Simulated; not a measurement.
Run report: BeAlS₃, geometry relaxation (part 1 of 3)

System: BeAlS₃ (Cmmm, 5 atoms in the cell).
Method: DFT PBE, scalar-relativistic, plane waves, PAW, no spin polarisation.

The structure was made by a generator, so it may or may not be a known phase.

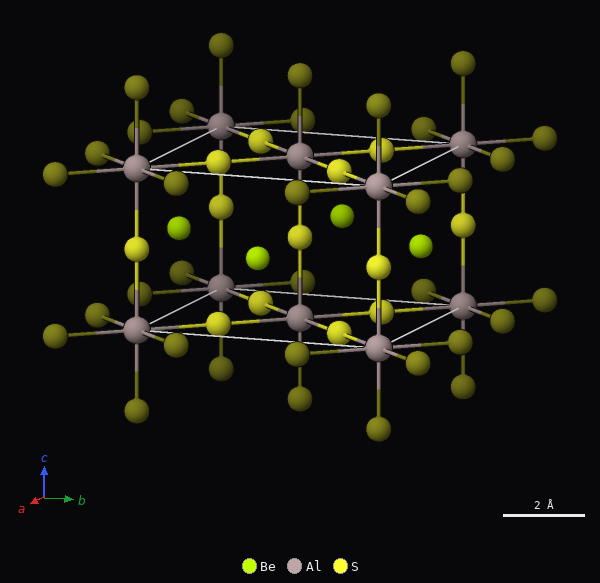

**Figure 1.** The starting structure (ball-and-stick view of the cell 2 times as large as that of the calculation, set on its symmetry axes, seen slightly off an axis; neighbours outside the cell are drawn fainter).

## Input
```yaml
crystal:
  lattice:
    - [2.89646225, -3.20877638, 0.0]
    - [2.89646225, 3.20877638, 0.0]
    - [0.0, 0.0, 4.08023397]
  atoms:
    - { symbol: Be, position: [0.5, 0.5, 0.5] }
    - { symbol: Al, position: [0.0, 0.0, 0.0] }
    - { symbol: S, position: [0.0, 0.0, 0.5] }
    - { symbol: S, position: [0.0, 0.5, 0.0] }
    - { symbol: S, position: [0.5, 0.0, 0.0] }
basis:
  ecutwfc: 420
kpoints:
  mp_grid: { grid: [4, 4, 4] }
hamiltonian:
  xc: pbe
scf:
  occupations: { method: gaussian, width: 0.1 }
  lower_state_search: "off"
output:
  forces: true
  stress: true
  eigenvalues: true
relax:
  adjacent_minimum: "off"
  f_tol: 0.04
  max_steps: 70
  cell: { stress_tol: 0.4 }
```

Launch command:
```bash
dft run input.yaml --threads 1 --pin off --max-ram 2560MiB --backend cpu --events-out ev --progress --plain --runs-dir out
```

## What the program printed
```
Engine: dft, x86_64-unknown-linux-gnu
Pseudopotentials: kind: paw
Pseudopotential: Be, paw, valence charge 2, recommended cutoff 420 eV (normal), Be.paw
Pseudopotential: Al, paw, valence charge 3, recommended cutoff 420 eV (normal), Al.paw
Pseudopotential: S, paw, valence charge 6, recommended cutoff 420 eV (normal), S.paw
Functional definition: PBE
  parameter kappa = 0.804
  parameter beta = 0.06672455060314922
  exchange = pbe_x(kappa = kappa, mu = beta*pi^2/3)
  correlation = pbe_c(beta = beta)
Crystal: 5 atoms, lattice volume = 75.844 Å³
Basis set: ecut = 420 eV, 1479 PW (Γ), exchange–correlation on 60×60×60 points (8 copies of the dense FFT grid, shifted against one another)
Bands: 17, of which v1, the nominal top of the filled ones, is band 12 counted from 1 (11 counted from 0)
Symmetry: 8 space group operations
Space group: Cmmm (ITA 65), of the structure as read, at distance tolerance 4.2e-5 Å
k-points: 21 of 64
Non-local potential: Be, projectors of the file, l = 0: 2, l = 1: 2, l = 2: 1
Non-local potential: Al, projectors of the file, l = 0: 2, l = 1: 2, l = 2: 1
Non-local potential: S, projectors of the file, l = 0: 2, l = 1: 2, l = 2: 2
PAW form: soft (Blöchl's): semilocal exchange-correlation on the pseudo side does not see the compensation charge
PAW one-centre angular grid: Be, 110 points (default); XC on 64 Gauss nodes
PAW one-centre angular grid: Al, 110 points (default); XC on 64 Gauss nodes
PAW one-centre angular grid: S, 110 points (default); XC on 64 Gauss nodes
Initial density: superposition of atomic densities (neutral atoms: chi_scale 0, normalization atom), corrected by the library's trained network
Initial wavefunctions: pseudopotential atomic-orbital guess
Functional: x = pbe(κ = 0.804, μ = 0.2195149727645171), c = pbe(β = 0.06672455060314922)
SCF iter   1: F=—  HF=-3332.687013 eV  |F-HF|=—  |Δ(HF+E_count)|=         —  Δρ=2.43e-3  dr2=8.21e-3  ethr=1.77e-3  ⟨swp⟩=6.4  Hψ=2115  notcnv=0
preconditioner: auto → Kerker (q_TF=auto, 2.236 Å⁻¹)  [metal: Δε(μ)=0.060 eV  Ē_g=9.447 eV  σ=0.100 eV  W_gap=0.32  n_scr=18 (ndim 8)  ℏωp=20.4 eV  f_vac=0.000  D(μ)=5.33/eV (n_scr^D=64)]
SCF iter   2: F=—  HF=-3332.683403 eV  |F-HF|=—  |Δ(HF+E_count)|=   3.61e-3  Δρ=1.54e-3  dr2=3.50e-3  ethr=3.57e-5  ⟨swp⟩=1.3  Hψ=579  notcnv=0
SCF iter   3: F=—  HF=-3332.682872 eV  |F-HF|=—  |Δ(HF+E_count)|=   5.32e-4  Δρ=3.92e-4  dr2=9.61e-5  ethr=1.52e-5  ⟨swp⟩=2.8  Hψ=591  notcnv=0
SCF iter   4: F=—  HF=-3332.682656 eV  |F-HF|=—  |Δ(HF+E_count)|=   2.15e-4  Δρ=1.61e-4  dr2=2.14e-5  ethr=4.18e-7  ⟨swp⟩=1.4  Hψ=407  notcnv=0
SCF iter   5: F=—  HF=-3332.682656 eV  |F-HF|=—  |Δ(HF+E_count)|=   1.63e-7  Δρ=2.89e-5  dr2=6.56e-7  ethr=9.32e-8  ⟨swp⟩=2.0  Hψ=507  notcnv=0
SCF iter   6: F=-3332.682656 eV  HF=-3332.682656 eV  |F-HF|=7.00e-10  |Δ(HF+E_count)|=   6.55e-8  Δρ=6.92e-6  dr2=4.47e-8  ethr=4.35e-10  ⟨swp⟩=7.3  Hψ=1805  notcnv=0
SCF 1 converged in 6 iterations: F = -3332.682656 eV  dr2 = 4.47e-8
  greatest PAW one-centre occupation: 0.883 electrons in one spin orbital (limit 2), on the S atom at site 2 (counted from 0), in its partial waves of l = 0
relax step   1: F+E_penalty+E_count = -3332.68265638 eV  Δ(F+E_penalty+E_count) = +0.000e0 eV  max|allowed force component| = 6.311e-31 eV/Å  Δτ_max = 0.0000 Å  P = +27.048 GPa  Ω = 75.844 Å³  (6 SCF iters, dr2 threshold 1.00e-7 eV, accepted)
Crystal: 5 atoms, lattice volume = 83.914 Å³
Basis set: ecut = 420 eV, 1677 PW (Γ), exchange–correlation on 60×60×60 points (8 copies of the dense FFT grid, shifted against one another)
Initial density: handed on by an earlier stage of this run
Initial wavefunctions: those handed on with the density
iter 1 solved again at ethr=4.24e-4 eV; its pass at ethr=3.10e-3 eV (dr2=9.75e-2 eV) is discarded
SCF iter   1: F=—  HF=-3333.783627 eV  |F-HF|=—  |Δ(HF+E_count)|=         —  Δρ=8.59e-3  dr2=9.50e-2  ethr=4.24e-4  ⟨swp⟩=1.0  Hψ=2428  notcnv=0
preconditioner: auto → Kerker (q_TF=auto, 2.199 Å⁻¹)  [metal: Δε(μ)=0.030 eV  Ē_g=8.872 eV  σ=0.100 eV  W_gap=0.16  n_scr=18 (ndim 8)  ℏωp=19.4 eV  f_vac=0.000  D(μ)=6.36/eV (n_scr^D=80)]
SCF iter   2: F=—  HF=-3333.757664 eV  |F-HF|=—  |Δ(HF+E_count)|=   2.60e-2  Δρ=4.99e-3  dr2=3.70e-2  ethr=4.13e-4  ⟨swp⟩=1.0  Hψ=357  notcnv=0
SCF iter   3: F=—  HF=-3333.744003 eV  |F-HF|=—  |Δ(HF+E_count)|=   1.37e-2  Δρ=7.48e-4  dr2=8.30e-4  ethr=1.61e-4  ⟨swp⟩=2.7  Hψ=612  notcnv=0
SCF iter   4: F=—  HF=-3333.743853 eV  |F-HF|=—  |Δ(HF+E_count)|=   1.50e-4  Δρ=1.67e-4  dr2=4.70e-5  ethr=3.61e-6  ⟨swp⟩=2.1  Hψ=596  notcnv=0
SCF iter   5: F=—  HF=-3333.743615 eV  |F-HF|=—  |Δ(HF+E_count)|=   2.38e-4  Δρ=4.58e-5  dr2=1.75e-6  ethr=2.05e-7  ⟨swp⟩=2.3  Hψ=600  notcnv=0
SCF iter   6: F=-3333.743616 eV  HF=-3333.743616 eV  |F-HF|=3.69e-8  |Δ(HF+E_count)|=   1.25e-6  Δρ=8.93e-6  dr2=1.02e-7  ethr=2.17e-9  ⟨swp⟩=6.3  Hψ=1640  notcnv=0
SCF 2 converged in 6 iterations: F = -3333.743616 eV  dr2 = 1.02e-7
  greatest PAW one-centre occupation: 0.875 electrons in one spin orbital (limit 2), on the S atom at site 2 (counted from 0), in its partial waves of l = 0
relax step   2: F+E_penalty+E_count = -3333.74361599 eV  Δ(F+E_penalty+E_count) = -1.061e0 eV  max|allowed force component| = 1.104e-30 eV/Å  Δτ_max = 0.0000 Å  P = +12.539 GPa  Ω = 83.914 Å³  energy of the carried Pulay correction = -1.012e-3 eV  (6 SCF iters, dr2 threshold 5.00e-7 eV, accepted)
Crystal: 5 atoms, lattice volume = 91.098 Å³
Basis set: ecut = 420 eV, 1789 PW (Γ), exchange–correlation on 60×60×60 points (8 copies of the dense FFT grid, shifted against one another)
iter 1 solved again at ethr=5.78e-4 eV; its pass at ethr=3.10e-3 eV (dr2=1.33e-1 eV) is discarded
SCF iter   1: F=—  HF=-3334.284037 eV  |F-HF|=—  |Δ(HF+E_count)|=         —  Δρ=9.34e-3  dr2=1.26e-1  ethr=5.78e-4  ⟨swp⟩=1.0  Hψ=2412  notcnv=0
preconditioner: auto → Kerker (q_TF=auto, 2.169 Å⁻¹)  [metal: Δε(μ)=0.075 eV  Ē_g=8.478 eV  σ=0.100 eV  W_gap=0.40  n_scr=18 (ndim 8)  ℏωp=18.7 eV  f_vac=0.000  D(μ)=5.12/eV (n_scr^D=52)]
SCF iter   2: F=—  HF=-3334.258277 eV  |F-HF|=—  |Δ(HF+E_count)|=   2.58e-2  Δρ=4.71e-3  dr2=4.12e-2  ethr=5.46e-4  ⟨swp⟩=1.0  Hψ=357  notcnv=0
SCF iter   3: F=—  HF=-3334.246165 eV  |F-HF|=—  |Δ(HF+E_count)|=   1.21e-2  Δρ=1.15e-3  dr2=2.51e-3  ethr=1.79e-4  ⟨swp⟩=2.1  Hψ=586  notcnv=0
SCF iter   4: F=—  HF=-3334.245683 eV  |F-HF|=—  |Δ(HF+E_count)|=   4.82e-4  Δρ=6.39e-4  dr2=5.02e-4  ethr=1.09e-5  ⟨swp⟩=2.2  Hψ=589  notcnv=0
SCF iter   5: F=—  HF=-3334.245610 eV  |F-HF|=—  |Δ(HF+E_count)|=   7.36e-5  Δρ=1.36e-4  dr2=2.42e-5  ethr=2.18e-6  ⟨swp⟩=1.0  Hψ=357  notcnv=0
SCF iter   6: F=—  HF=-3334.245403 eV  |F-HF|=—  |Δ(HF+E_count)|=   2.07e-4  Δρ=4.13e-5  dr2=1.87e-6  ethr=1.05e-7  ⟨swp⟩=2.2  Hψ=555  notcnv=0
SCF iter   7: F=-3334.245403 eV  HF=-3334.245403 eV  |F-HF|=1.34e-8  |Δ(HF+E_count)|=   5.25e-7  Δρ=7.65e-6  dr2=9.12e-8  ethr=2.17e-9  ⟨swp⟩=5.1  Hψ=1586  notcnv=0
SCF 3 converged in 7 iterations: F = -3334.245403 eV  dr2 = 9.12e-8
  greatest PAW one-centre occupation: 0.872 electrons in one spin orbital (limit 2), on the S atom at site 4 (counted from 0), in its partial waves of l = 0
relax step   3: F+E_penalty+E_count = -3334.24540318 eV  Δ(F+E_penalty+E_count) = -5.018e-1 eV  max|allowed force component| = 1.010e-29 eV/Å  Δτ_max = 0.0000 Å  P = +3.876 GPa  Ω = 91.098 Å³  energy of the carried Pulay correction = -1.814e-3 eV  (7 SCF iters, dr2 threshold 5.00e-7 eV, accepted)
Crystal: 5 atoms, lattice volume = 94.566 Å³
Basis set: ecut = 420 eV, 1867 PW (Γ), exchange–correlation on 60×60×60 points (8 copies of the dense FFT grid, shifted against one another)
iter 1 solved again at ethr=7.99e-4 eV; its pass at ethr=3.10e-3 eV (dr2=1.84e-1 eV) is discarded
SCF iter   1: F=—  HF=-3334.565667 eV  |F-HF|=—  |Δ(HF+E_count)|=         —  Δρ=1.09e-2  dr2=1.81e-1  ethr=7.99e-4  ⟨swp⟩=1.0  Hψ=2586  notcnv=0
preconditioner: auto → Kerker (q_TF=auto, 2.156 Å⁻¹)  [metal: Δε(μ)=0.088 eV  Ē_g=8.416 eV  σ=0.100 eV  W_gap=0.40  n_scr=16 (ndim 8)  ℏωp=18.3 eV  f_vac=0.000  D(μ)=4.48/eV (n_scr^D=36)]
SCF iter   2: F=—  HF=-3334.538680 eV  |F-HF|=—  |Δ(HF+E_count)|=   2.70e-2  Δρ=4.37e-3  dr2=3.67e-2  ethr=7.87e-4  ⟨swp⟩=1.0  Hψ=357  notcnv=0
SCF iter   3: F=—  HF=-3334.531320 eV  |F-HF|=—  |Δ(HF+E_count)|=   7.36e-3  Δρ=1.02e-3  dr2=2.40e-3  ethr=1.59e-4  ⟨swp⟩=1.0  Hψ=357  notcnv=0
SCF iter   4: F=—  HF=-3334.530806 eV  |F-HF|=—  |Δ(HF+E_count)|=   5.14e-4  Δρ=2.08e-4  dr2=7.79e-5  ethr=1.04e-5  ⟨swp⟩=2.4  Hψ=597  notcnv=0
SCF iter   5: F=—  HF=-3334.530742 eV  |F-HF|=—  |Δ(HF+E_count)|=   6.34e-5  Δρ=6.27e-5  dr2=7.19e-6  ethr=3.39e-7  ⟨swp⟩=2.6  Hψ=597  notcnv=0
SCF iter   6: F=—  HF=-3334.530744 eV  |F-HF|=—  |Δ(HF+E_count)|=   2.04e-6  Δρ=1.81e-5  dr2=6.76e-7  ethr=3.13e-8  ⟨swp⟩=2.7  Hψ=587  notcnv=0
SCF iter   7: F=-3334.530744 eV  HF=-3334.530744 eV  |F-HF|=1.67e-9  |Δ(HF+E_count)|=   2.45e-7  Δρ=4.10e-6  dr2=2.16e-8  ethr=2.17e-9  ⟨swp⟩=5.1  Hψ=1534  notcnv=0
SCF 4 converged in 7 iterations: F = -3334.530744 eV  dr2 = 2.16e-8
  greatest PAW one-centre occupation: 0.871 electrons in one spin orbital (limit 2), on the S atom at site 4 (counted from 0), in its partial waves of l = 0
relax step   4: F+E_penalty+E_count = -3334.53074438 eV  Δ(F+E_penalty+E_count) = -2.853e-1 eV  max|allowed force component| = 5.719e-30 eV/Å  Δτ_max = 0.0000 Å  P = +0.349 GPa  Ω = 94.566 Å³  energy of the carried Pulay correction = -2.155e-3 eV  (7 SCF iters, dr2 threshold 5.00e-7 eV, accepted)
Crystal: 5 atoms, lattice volume = 95.273 Å³
Basis set: ecut = 420 eV, 1835 PW (Γ), exchange–correlation on 60×60×60 points (8 copies of the dense FFT grid, shifted against one another)
iter 1 solved again at ethr=9.18e-4 eV; its pass at ethr=3.10e-3 eV (dr2=2.11e-1 eV) is discarded
SCF iter   1: F=—  HF=-3334.999882 eV  |F-HF|=—  |Δ(HF+E_count)|=         —  Δρ=1.04e-2  dr2=2.10e-1  ethr=9.18e-4  ⟨swp⟩=1.0  Hψ=2547  notcnv=0
preconditioner: auto → Resta (q_TF=auto, 2.153 Å⁻¹)  ε∞=5.6  [insulator: Δε(μ)=0.226 eV  Ē_g=8.542 eV  σ=0.100 eV  W_gap=0.69  n_scr=20 (ndim 8)  ℏωp=18.2 eV  f_vac=0.000  D(μ)=1.30/eV (n_scr^D=6)  ε∞_Penn≈5.6]
SCF iter   2: F=—  HF=-3334.948763 eV  |F-HF|=—  |Δ(HF+E_count)|=   5.11e-2  Δρ=4.93e-3  dr2=3.36e-2  ethr=9.11e-4  ⟨swp⟩=2.4  Hψ=476  notcnv=0
preconditioner: auto → Kerker (q_TF=auto, 2.153 Å⁻¹)  [metal: Δε(μ)=0.075 eV  Ē_g=8.589 eV  σ=0.100 eV  W_gap=0.36  n_scr=20 (ndim 8)  ℏωp=18.2 eV  f_vac=0.000  D(μ)=1.79/eV (n_scr^D=8)]
SCF iter   3: F=—  HF=-3334.940140 eV  |F-HF|=—  |Δ(HF+E_count)|=   8.62e-3  Δρ=1.28e-3  dr2=2.71e-3  ethr=1.46e-4  ⟨swp⟩=1.7  Hψ=615  notcnv=0  defer=1
SCF iter   4: F=—  HF=-3334.939794 eV  |F-HF|=—  |Δ(HF+E_count)|=   3.46e-4  Δρ=6.83e-4  dr2=1.48e-3  ethr=1.18e-5  ⟨swp⟩=2.5  Hψ=626  notcnv=0  defer=1
SCF iter   5: F=—  HF=-3334.939536 eV  |F-HF|=—  |Δ(HF+E_count)|=   2.57e-4  Δρ=2.82e-4  dr2=1.76e-4  ethr=6.42e-6  ⟨swp⟩=2.2  Hψ=492  notcnv=0  defer=1
SCF iter   6: F=—  HF=-3334.939753 eV  |F-HF|=—  |Δ(HF+E_count)|=   2.17e-4  Δρ=1.02e-4  dr2=2.27e-5  ethr=7.64e-7  ⟨swp⟩=1.5  Hψ=426  notcnv=0  defer=1
SCF iter   7: F=-3334.939753 eV  HF=-3334.939753 eV  |F-HF|=8.71e-8  |Δ(HF+E_count)|=   2.14e-7  Δρ=1.45e-5  dr2=4.60e-7  ethr=2.17e-9  ⟨swp⟩=6.1  Hψ=1822  notcnv=0
SCF 5 converged in 7 iterations: F = -3334.939753 eV  dr2 = 4.60e-7
relax step   5: F+E_penalty+E_count = -3334.93975305 eV  Δ(F+E_penalty+E_count) = -4.090e-1 eV  max|allowed force component| = 9.466e-31 eV/Å  Δτ_max = 0.0000 Å  P = -1.390 GPa  Ω = 95.273 Å³  energy of the carried Pulay correction = -2.196e-3 eV  (7 SCF iters, dr2 threshold 5.00e-7 eV, accepted)
Crystal: 5 atoms, lattice volume = 94.362 Å³
Basis set: ecut = 420 eV, 1859 PW (Γ), exchange–correlation on 60×60×60 points (8 copies of the dense FFT grid, shifted against one another)
iter 1 solved again at ethr=8.49e-5 eV; its pass at ethr=3.10e-3 eV (dr2=1.95e-2 eV) is discarded
SCF iter   1: F=—  HF=-3335.397035 eV  |F-HF|=—  |Δ(HF+E_count)|=         —  Δρ=4.54e-3  dr2=2.04e-2  ethr=8.49e-5  ⟨swp⟩=1.5  Hψ=2598  notcnv=0
preconditioner: auto → Kerker (q_TF=auto, 2.156 Å⁻¹)  [metal: Δε(μ)=0.043 eV  Ē_g=8.781 eV  σ=0.100 eV  W_gap=0.24  n_scr=20 (ndim 8)  ℏωp=18.3 eV  f_vac=0.000  D(μ)=1.52/eV (n_scr^D=8)]
SCF iter   2: F=—  HF=-3335.393228 eV  |F-HF|=—  |Δ(HF+E_count)|=   3.81e-3  Δρ=2.32e-3  dr2=5.09e-3  ethr=8.49e-5  ⟨swp⟩=1.1  Hψ=384  notcnv=0
SCF iter   3: F=—  HF=-3335.392423 eV  |F-HF|=—  |Δ(HF+E_count)|=   8.05e-4  Δρ=4.02e-4  dr2=2.10e-4  ethr=2.21e-5  ⟨swp⟩=2.3  Hψ=593  notcnv=0
SCF iter   4: F=—  HF=-3335.392909 eV  |F-HF|=—  |Δ(HF+E_count)|=   4.86e-4  Δρ=1.16e-4  dr2=2.06e-5  ethr=9.11e-7  ⟨swp⟩=2.4  Hψ=600  notcnv=0
SCF iter   5: F=—  HF=-3335.392918 eV  |F-HF|=—  |Δ(HF+E_count)|=   8.32e-6  Δρ=3.49e-5  dr2=3.03e-6  ethr=8.97e-8  ⟨swp⟩=2.4  Hψ=558  notcnv=0
SCF iter   6: F=-3335.392918 eV  HF=-3335.392918 eV  |F-HF|=3.69e-8  |Δ(HF+E_count)|=   3.14e-7  Δρ=1.43e-5  dr2=3.03e-7  ethr=2.17e-9  ⟨swp⟩=5.5  Hψ=1658  notcnv=0
SCF 6 converged in 6 iterations: F = -3335.392918 eV  dr2 = 3.03e-7
relax step   6: F+E_penalty+E_count = -3335.39291809 eV  Δ(F+E_penalty+E_count) = -4.532e-1 eV  max|allowed force component| = 3.469e-30 eV/Å  Δτ_max = 0.0000 Å  P = -1.232 GPa  Ω = 94.362 Å³  energy of the carried Pulay correction = -2.069e-3 eV  (6 SCF iters, dr2 threshold 5.00e-7 eV, accepted)
```

The PBE cell relaxation behind this (5 atoms in its input) took 35 s of wall time on one thread of Intel Xeon Platinum 8259CL (Skylake/Cascade Lake), with a peak memory of 0.42 GiB. The host was shared, and the program was a development build.
